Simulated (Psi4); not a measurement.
Run report: CH₅GaN₂, single-point calculation

- system: CH₅GaN₂, SMILES N=[C](N)[GaH2]
- method: MP2/def2-SVPD, RHF (Psi4 1.11)

The geometry comes from this level: PBE0-D4/def2-TZVP.

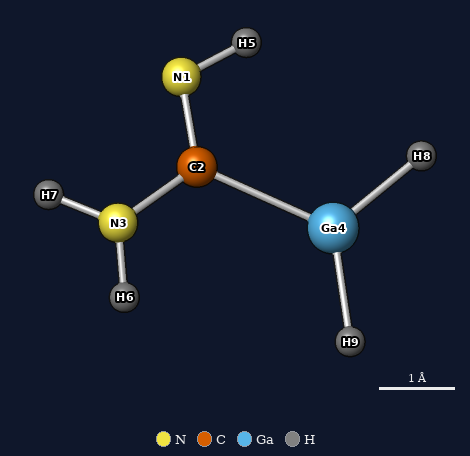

Figure 1. The input geometry (ball-and-stick view, seen at a tilt; atoms are numbered from 1 in the order of the input). Sticks mark near contacts. Bond lengths as drawn: C–Ga 1.99 Å, C–N 1.28 to 1.37 Å, Ga–H 1.57 Å and H–N 1.00 to 1.02 Å.

Summary:

```tsv
quantity	value
outcome	converged
total energy	−2073.254735 hartree
SCF energy	−2072.543239 hartree
MP2 energy	−2073.254735 hartree
correlation energy	−0.711496 hartree
basis functions	138
HOMO of the SCF reference	−9.83 eV
LUMO of the SCF reference	0.76 eV
hardware	1 thread of Intel Xeon (Granite Rapids), 192 GiB of memory available, shared host
wall time	2.9 s
peak memory	0.29 GiB
```

Input file (job.inp):
```
memory 1600 mb

molecule system {
  0 1
  N     -0.235900     0.505800    -1.598300
  C      0.147300     0.250700    -0.403900
  N      1.293000     0.827100     0.065600
  Ga    -0.835500    -1.007100     0.790500
  H     -1.068100    -0.023100    -1.839200
  H      1.474700     0.850900     1.051500
  H      1.707400     1.555900    -0.497300
  H     -2.048700    -1.751300     0.133000
  H     -0.434100    -1.209000     2.298100
  symmetry c1
}

set {
  basis                     def2-SVPD
  scf_type                  df
  num_frozen_docc           12
  orbital_optimizer_package ooo
}

E, wfn = energy("mp2", return_wfn=True)
print_variables()
```

Command:
```bash
psi4 -i job.inp -o job.out -n 1
```

What the program printed:
```
Psi4 1.11 release

   => Loading Basis Set <=

    Name: DEF2-SVPD
    Role: ORBITAL
    Keyword: BASIS

         ---------------------------------------------------------
                                   SCF
                              RHF Reference
                        1 Threads,   1525 MiB Core
         ---------------------------------------------------------

  ==> Geometry <==

    Molecular point group: c1
    Full point group: C1

    Geometry (in Angstrom), charge = 0, multiplicity = 1:

       Center              X                  Y                   Z               Mass
    ------------   -----------------  -----------------  -----------------  -----------------
         N            0.127252106090     0.929794039325    -1.855658995319    14.003074004430
         C            0.510452106090     0.674694039325    -0.661258995319    12.000000000000
         N            1.656152106090     1.251094039325    -0.191758995319    14.003074004430
         GA          -0.472347893910    -0.583105960675     0.533141004681    68.925573500000
         H           -0.704947893910     0.400894039325    -2.096558995319     1.007825032230
         H            1.837852106090     1.274894039325     0.794141004681     1.007825032230
         H            2.070552106090     1.979894039325    -0.754658995319     1.007825032230
         H           -1.685547893910    -1.327305960675    -0.124358995319     1.007825032230
         H           -0.070947893910    -0.785005960675     2.040741004681     1.007825032230

  Running in c1 symmetry.

  Rotational constants: A =      0.34154  B =      0.09718  C =      0.07572 [cm^-1]
  Rotational constants: A =  10239.16345  B =   2913.25697  C =   2270.10702 [MHz]
  Nuclear repulsion =  237.389059361541115

  Charge       = 0
  Multiplicity = 1
  Electrons    = 56
  Nalpha       = 28
  Nbeta        = 28

  ==> Algorithm <==

  SCF Algorithm Type is DF.
  DIIS enabled.
  MOM disabled.
  Fractional occupation disabled.
  Guess Type is SAD.
  Energy threshold   = 1.00e-08
  Density threshold  = 1.00e-08
  Integral threshold = 1.00e-12

  ==> Primary Basis <==

  Basis Set: DEF2-SVPD
    Blend: DEF2-SVPD
    Number of shells: 58
    Number of basis functions: 138
    Number of Cartesian functions: 148
    Spherical Harmonics?: true
    Max angular momentum: 2

   => Loading Basis Set <=

    Name: (DEF2-SVPD AUX)
    Role: JKFIT
    Keyword: DF_BASIS_SCF

  ==> Integral Setup <==

  DFHelper Memory: AOs need 0.090 GiB; user supplied 1.118 GiB.
  SCF_SUBTYPE=INCORE selected. In-core MEM_DF algorithm will be used.
  Using in-core AOs.

  ==> MemDFJK: Density-Fitted J/K Matrices <==

    J tasked:                   Yes
    K tasked:                   Yes
    wK tasked:                   No
    Memory [MiB]:              1144
    Algorithm:                 Core
    Schwarz Cutoff:           1E-12
    Mask sparsity (%):       0.6196
    Fitting Condition:        1E-10

   => Auxiliary Basis Set <=

  Basis Set: (DEF2-SVPD AUX)
    Blend: DEF2-UNIVERSAL-JKFIT
    Number of shells: 165
    Number of basis functions: 585
    Number of Cartesian functions: 746
    Spherical Harmonics?: true
    Max angular momentum: 5

  Minimum eigenvalue in the overlap matrix is 1.3080990104E-04.
  Reciprocal condition number of the overlap matrix is 1.4686986067E-05.
    Using symmetric orthogonalization.

  ==> Pre-Iterations <==

  SCF Guess: Superposition of Atomic Densities via on-the-fly atomic UHF (no occupation information).

   -------------------------
    Irrep   Nso     Nmo
   -------------------------
     A        138     138
   -------------------------
    Total     138     138
   -------------------------

  ==> Iterations <==

                           Total Energy        Delta E     RMS |[F,P]|

   @DF-RHF iter SAD: -2067.82518985306933   -2.06783e+03   0.00000e+00
   @DF-RHF iter   1: -2071.01502290272811   -2.07102e+03   1.70624e-02 ADIIS+DIIS
   @DF-RHF iter   2: -2071.19782789919554   -1.82805e-01   1.97983e-02 EDIIS+DIIS
   @DF-RHF iter   3: -2072.53345715324895   -1.33563e+00   9.60412e-04 ADIIS+DIIS
   @DF-RHF iter   4: -2072.54176706590897   -8.30991e-03   3.42705e-04 ADIIS+DIIS
   @DF-RHF iter   5: -2072.54302001992482   -1.25295e-03   1.16300e-04 ADIIS+DIIS
   @DF-RHF iter   6: -2072.54320913136598   -1.89111e-04   3.09370e-05 DIIS
   @DF-RHF iter   7: -2072.54323182155576   -2.26902e-05   1.69715e-05 DIIS
   @DF-RHF iter   8: -2072.54323825232268   -6.43077e-06   4.99154e-06 DIIS
   @DF-RHF iter   9: -2072.54323903615250   -7.83830e-07   2.55134e-06 DIIS
   @DF-RHF iter  10: -2072.54323915080386   -1.14651e-07   8.96468e-07 DIIS
   @DF-RHF iter  11: -2072.54323917806050   -2.72566e-08   3.37703e-07 DIIS
   @DF-RHF iter  12: -2072.54323918153068   -3.47018e-09   9.88877e-08 DIIS
   @DF-RHF iter  13: -2072.54323918176715   -2.36469e-10   4.31333e-08 DIIS
   @DF-RHF iter  14: -2072.54323918180671   -3.95630e-11   1.38603e-08 DIIS
   @DF-RHF iter  15: -2072.54323918181080   -4.09273e-12   6.26021e-09 Converged
  Energy and wave function converged.

  ==> Post-Iterations <==

    Orbital Energies [Eh]
    ---------------------

    Doubly Occupied:

       1A   -378.803065     2A    -48.171211     3A    -42.513635
       4A    -42.509898     5A    -42.509772     6A    -15.573038
       7A    -15.527998     8A    -11.296348     9A     -6.408585
      10A     -4.507808    11A     -4.500024    12A     -4.499935
      13A     -1.240520    14A     -1.217202    15A     -1.213873
      16A     -1.213353    17A     -1.208155    18A     -1.206298
      19A     -1.120673    20A     -0.793309    21A     -0.727811
      22A     -0.624053    23A     -0.612231    24A     -0.523949
      25A     -0.514525    26A     -0.441855    27A     -0.373906
      28A     -0.361378

    Virtual:

      29A      0.028049    30A      0.056321    31A      0.099483
      32A      0.114104    33A      0.134252    34A      0.138450
      35A      0.155744    36A      0.157831    37A      0.167651
      38A      0.191161    39A      0.200186    40A      0.223604
      41A      0.239819    42A      0.260048    43A      0.269197
      44A      0.282162    45A      0.287911    46A      0.302237
      47A      0.317604    48A      0.318674    49A      0.333592
      50A      0.341836    51A      0.366780    52A      0.375227
      53A      0.387849    54A      0.406434    55A      0.408080
      56A      0.423755    57A      0.443360    58A      0.466332
      59A      0.476809    60A      0.489169    61A      0.509784
      62A      0.521070    63A      0.536957    64A      0.543130
      65A      0.549154    66A      0.587609    67A      0.618544
      68A      0.638418    69A      0.653010    70A      0.673213
      71A      0.706250    72A      0.712911    73A      0.742126
      74A      0.747632    75A      0.767467    76A      0.779488
      77A      0.796405    78A      0.798987    79A      0.812220
      80A      0.823239    81A      0.840495    82A      0.861601
      83A      0.893084    84A      0.906625    85A      0.928244
      86A      0.949383    87A      0.982010    88A      1.164073
      89A      1.212594    90A      1.264271    91A      1.271728
      92A      1.294605    93A      1.342781    94A      1.370060
      95A      1.400381    96A      1.428943    97A      1.522372
      98A      1.580090    99A      1.736513   100A      1.754179
     101A      1.822333   102A      1.860114   103A      1.904283
     104A      1.958035   105A      1.982203   106A      1.999023
     107A      2.004787   108A      2.017891   109A      2.042295
     110A      2.084970   111A      2.163920   112A      2.173456
     113A      2.226054   114A      2.261018   115A      2.265808
     116A      2.308519   117A      2.345067   118A      2.370759
     119A      2.489104   120A      2.513028   121A      2.529173
     122A      2.540252   123A      2.565499   124A      2.670184
     125A      2.722616   126A      2.772481   127A      2.817605
     128A      2.922954   129A      2.944600   130A      3.048240
     131A      3.123572   132A      3.210372   133A      3.305148
     134A      3.561366   135A      3.636015   136A      3.790065
     137A      3.815644   138A      4.025896

    Final Occupation by Irrep:
              A
    DOCC [    28 ]
    NA   [    28 ]
    NB   [    28 ]

  @DF-RHF Final Energy: -2072.54323918180989

   => Energetics <=

    Nuclear Repulsion Energy =            237.3890593615411149
    One-Electron Energy =               -3359.4357775256703462
    Two-Electron Energy =                1049.5034789823191659
    Total Energy =                      -2072.5432391818103497

Computation Completed

Properties will be evaluated at   0.000000,   0.000000,   0.000000 [a0]

Properties computed using the SCF density matrix

 Multipole Moments:

 ------------------------------------------------------------------------------------
     Multipole            Electronic (a.u.)      Nuclear  (a.u.)        Total (a.u.)
 ------------------------------------------------------------------------------------

 L = 1.  Multiply by 2.5417464519 to convert [e a0] to [Debye]
 Dipole X            :         -4.3662273            4.4422131            0.0759858
 Dipole Y            :         -5.4136057            5.2562093           -0.1573963
 Dipole Z            :          4.6844423           -3.6146752            1.0697671
 Magnitude           :                                                    1.0839507

 ------------------------------------------------------------------------------------

	total time  =          2 seconds =       0.03 minutes

  //>>>>>>>>>>>>>>>>>>>>>>>>>>>>>>>>>>>//
  //               DFMP2               //
  //<<<<<<<<<<<<<<<<<<<<<<<<<<<<<<<<<<<//

   => Loading Basis Set <=

    Name: (DEF2-SVPD AUX)
    Role: RIFIT
    Keyword: DF_BASIS_MP2

	 --------------------------------------------------------
	                          DF-MP2
	      2nd-Order Density-Fitted Moller-Plesset Theory
	              RMP2 Wavefunction,   1 Threads

	 --------------------------------------------------------

   => Auxiliary Basis Set <=

  Basis Set: (DEF2-SVPD AUX)
    Blend: DEF2-SVPD-RI
    Number of shells: 142
    Number of basis functions: 450
    Number of Cartesian functions: 534
    Spherical Harmonics?: true
    Max angular momentum: 4

	 --------------------------------------------------------
	                 NBF =   138, NAUX =   450
	 --------------------------------------------------------
	   CLASS    FOCC     OCC    AOCC    AVIR     VIR    FVIR
	   PAIRS      12      28      16     110     110       0
	 --------------------------------------------------------

	-----------------------------------------------------------
	 ==================> DF-MP2 Energies <====================
	-----------------------------------------------------------
	 Reference Energy          =   -2072.5432391818098949 [Eh]
	 Singles Energy            =      -0.0000000000000000 [Eh]
	 Same-Spin Energy          =      -0.1930991346095693 [Eh]
	 Opposite-Spin Energy      =      -0.5183963935739676 [Eh]
	 Correlation Energy        =      -0.7114955281835369 [Eh]
	 Total Energy              =   -2073.2547347099934996 [Eh]
	-----------------------------------------------------------
	 ================> DF-SCS-MP2 Energies <==================
	-----------------------------------------------------------
	 SCS Same-Spin Scale       =       0.3333333333333333 [-]
	 SCS Opposite-Spin Scale   =       1.2000000000000000 [-]
	 SCS Same-Spin Energy      =      -0.0643663782031898 [Eh]
	 SCS Opposite-Spin Energy  =      -0.6220756722887612 [Eh]
	 SCS Correlation Energy    =      -0.6864420504919510 [Eh]
	 SCS Total Energy          =   -2073.2296812323020276 [Eh]
	-----------------------------------------------------------

	total time  =          0 seconds =       0.00 minutes

  Variable Map:
  ----------------------------------------------------------------------------
  "CURRENT CORRELATION ENERGY"           =>      -0.711495528184
  "CURRENT ENERGY"                       =>   -2073.254734709993
  "CURRENT REFERENCE ENERGY"             =>   -2072.543239181810
  "CUSTOM SCS-MP2 CORRELATION ENERGY"    =>      -0.686442050492
  "CUSTOM SCS-MP2 TOTAL ENERGY"          =>   -2073.229681232302
  "HF KINETIC ENERGY"                    =>    2071.452952042331
  "HF POTENTIAL ENERGY"                  =>   -4143.996191224142
  "HF TOTAL ENERGY"                      =>   -2072.543239181810
  "HF VIRIAL RATIO"                      =>       2.000526339321
  "MP2 CORRELATION ENERGY"               =>      -0.711495528184
  "MP2 DOUBLES ENERGY"                   =>      -0.711495528184
  "MP2 OPPOSITE-SPIN CORRELATION ENERGY" =>      -0.518396393574
  "MP2 SAME-SPIN CORRELATION ENERGY"     =>      -0.193099134610
  "MP2 SINGLES ENERGY"                   =>      -0.000000000000
  "MP2 TOTAL ENERGY"                     =>   -2073.254734709993
  "NUCLEAR REPULSION ENERGY"             =>     237.389059361541
  "ONE-ELECTRON ENERGY"                  =>   -3359.435777525670
  "SCF ITERATION ENERGY"                 =>   -2072.543239181810
  "SCF ITERATIONS"                       =>      15.000000000000
  "SCF TOTAL ENERGY"                     =>   -2072.543239181810
  "SCS-MP2 CORRELATION ENERGY"           =>      -0.686442050492
  "SCS-MP2 TOTAL ENERGY"                 =>   -2073.229681232302
  "TWO-ELECTRON ENERGY"                  =>    1049.503478982319

  Array Variable Map:
  ----------------------------------------------------------------------------
  "CURRENT DIPOLE"                       =>       0.075985783358 ... 1.069767089188 1 by 3
  "SCF DIPOLE"                           =>       0.075985783358 ... 1.069767089188 1 by 3
  "SCF TOTAL ENERGIES"                   =>   -2072.543239181810 ... -2072.543239181810 1 by 1

    Psi4 run time: 0:00:02.11
```

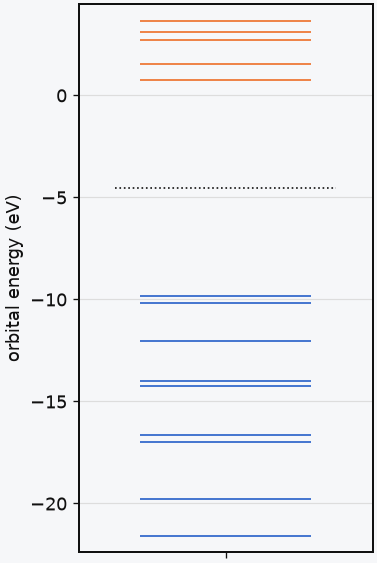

Figure 2. Orbital energies near the frontier (SCF reference); the dotted line parts filled from empty levels, and levels within 0.02 eV of each other stand side by side. Highest filled −9.83 eV, lowest empty 0.76 eV, 10.59 eV apart.
